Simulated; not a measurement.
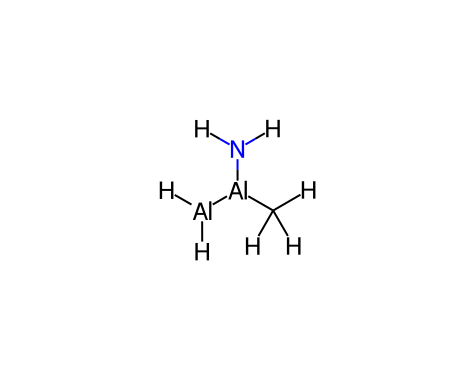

Give its SMILES.

Answer. [CH3][Al]([NH2])[AlH2]

Give the formula, hydrogens included.

Answer. CH7Al2N.

More results for the same structure follow; atom numbers are the same in all pictures, views and colours differ. The geometry was computed by an optimisation with PBE0-D4/def2-TZVP.

**Geometry**

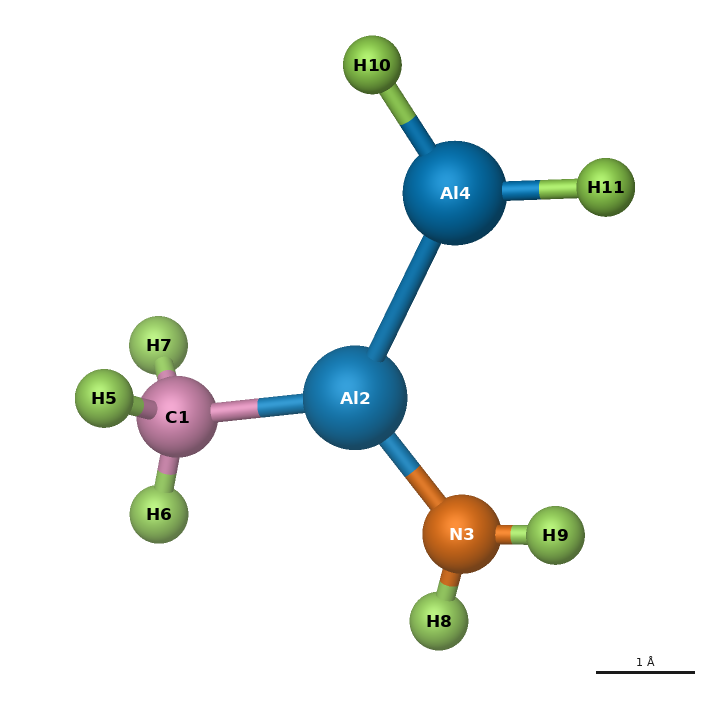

Atoms carry their numbers in the input.

Describe the coordination of atom 2.

Answer. Al2 has 3 neighbours (C1 at 1.96, N3 at 1.78, Al4 at 2.60 Å); the arrangement is trigonal planar.

What is the geometry at N3?

Answer. N3 has 3 neighbours (Al2 at 1.78, H8 at 1.01, H9 at 1.01 Å); the arrangement is trigonal planar.

Describe the coordination of atom 1.

Answer. C1 has 4 neighbours (Al2 at 1.96, H5 at 1.09, H6 at 1.09, H7 at 1.10 Å); the arrangement is tetrahedral.

Describe the coordination of atom 4.

Answer. Al4 has 3 neighbours (Al2 at 2.60, H10 at 1.60, H11 at 1.60 Å); the arrangement is trigonal planar.

**Vibrations**

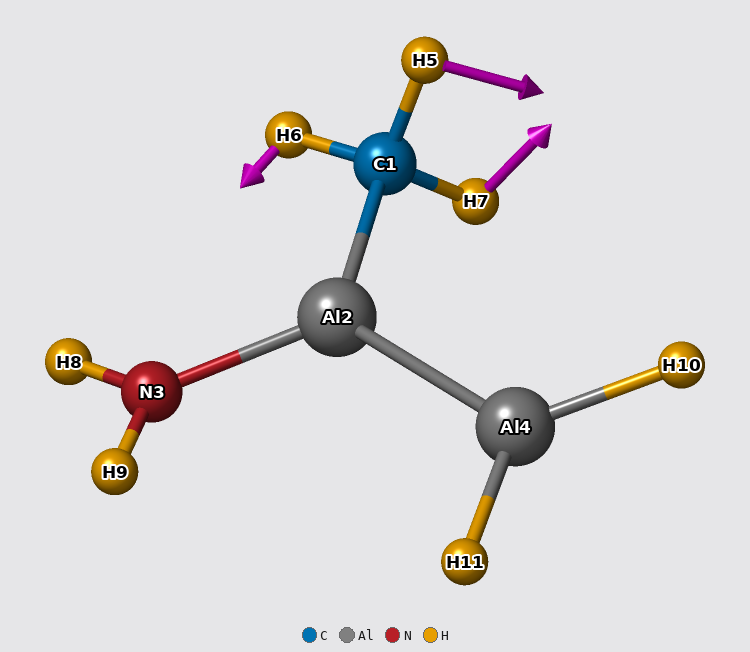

The arrows show one normal mode. Harmonic vibrations computed with RKS PBE0-D4/def2-TZVP at a stationary point of the same level.

What kind of motion is it?

Answer. Mostly H–C–H bending.

Estimate its harmonic wavenumber.

Answer. 1441 cm⁻¹; it is mode 19 of 27 counted from the lowest.

**Electronic properties**

Method: RKS BLYP-D4/def2-TZVPP.

What does the calculation give?

- HOMO energy (Kohn–Sham orbital): −5.44 eV
- LUMO energy (Kohn–Sham orbital): −2.78 eV
- HOMO–LUMO gap: 2.65 eV
- dispersion correction: −37.2 kJ/mol

**Charges**

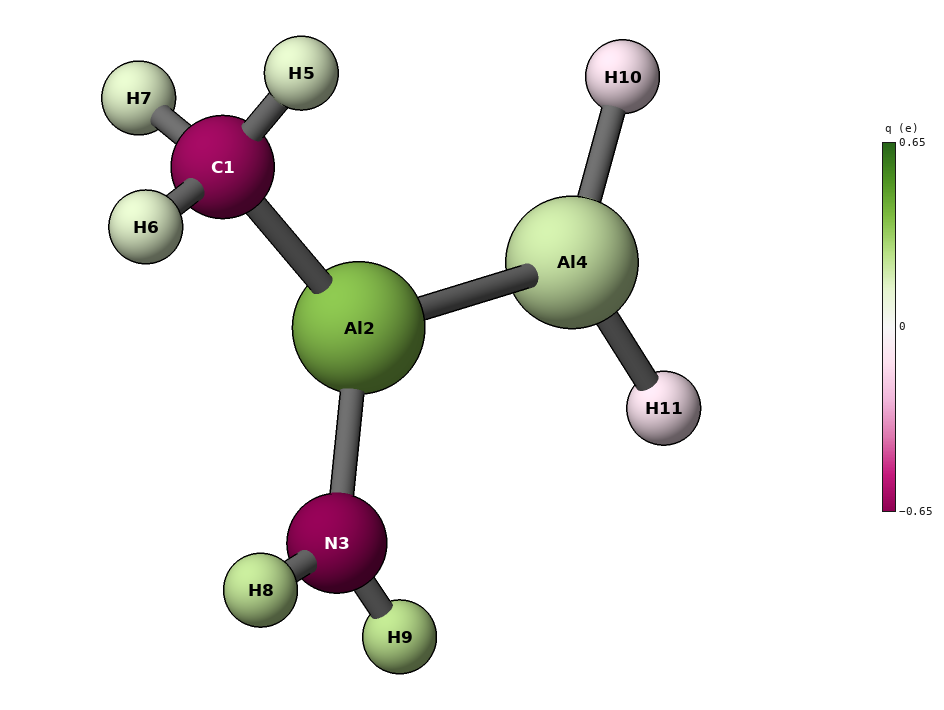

Atoms are coloured by their Mulliken charges. Level of theory: RKS PBE0-D4/def2-TZVP.

Which atom carries the highest charge (most positive or least negative)?

Answer. Al2 (0.36 e).

And the lowest?

Answer. N3 (−0.64 e).

Give the Mulliken charges atom by atom.

```json
{"atom": "C1", "value (e)": "−0.60"}
{"atom": "Al2", "value (e)": "0.36"}
{"atom": "N3", "value (e)": "−0.64"}
{"atom": "Al4", "value (e)": "0.20"}
{"atom": "H5", "value (e)": "0.14"}
{"atom": "H6", "value (e)": "0.13"}
{"atom": "H7", "value (e)": "0.14"}
{"atom": "H8", "value (e)": "0.23"}
{"atom": "H9", "value (e)": "0.24"}
{"atom": "H10", "value (e)": "−0.10"}
{"atom": "H11", "value (e)": "−0.10"}
```

Mulliken values depend strongly on the basis set and can even reverse the polarity of a bond.

Wall-clock times with 11 atoms in the input: BLYP-D4/def2-TZVPP single point, 2.6 s; PBE0-D4/def2-TZVP relaxation, 41 s; PBE0-D4/def2-TZVP vibrational analysis, 2.6 min. They ran on 2 threads of Arm Neoverse V2. Launch command: `dft run in.yaml --threads 2 --pin off --events-out ev --progress --plain --max-ram 4352MiB`. This isn't a like-for-like benchmark. The hosts were shared, and the program was a development build.
